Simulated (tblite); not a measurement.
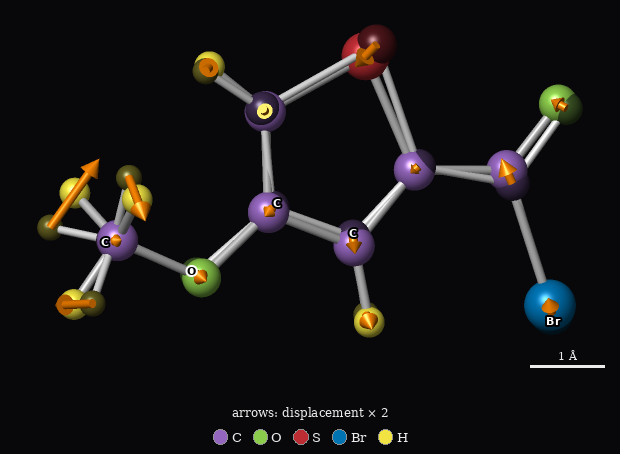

This is a relaxation of C$_{6}$H$_{5}$BrO$_{2}$S. The starting structure is drawn faded, the final one solid; orange arrows show the displacements, 2 times their true length. The two geometries are superimposed by the best rigid fit.

The picture is a ball-and-stick view, seen at a tilt.

All numbers below come from GFN2-xTB geometry optimisation, gas phase in tblite. 

> Atoms of which element are displaced furthest, and by how much?

Hydrogen: up to 0.58 Å, against 0.25 Å for sulfur.

> Describe the change and its energy.

The energy falls by 129.9 kJ/mol in 70 geometry steps. The largest move after the best rigid fit is that of an H atom, 0.58 Å. Largest moves by element: H 0.58 Å, S 0.25 Å, C 0.19 Å, Br 0.14 Å, O 0.13 Å. Among the contacts that change: C–S 1.900 → 1.710 Å, C–S 1.841 → 1.742 Å, C–O 1.278 → 1.186 Å, C–O 1.424 → 1.348 Å. Among the angles between lasting bonds that change: C–C–O 117.4° → 129.6°, C–C–Br 121.2° → 112.4°, O–C–C 119.8° → 127.9°. Groups turn about C–O by about 30°.

The GFN2-xTB geometry optimisation behind this (15 atoms in its input) needed 0.63 s of wall time on one thread of Arm Neoverse V1, with a peak memory of 0.18 GiB. The host was shared with other jobs, which can slow a run.
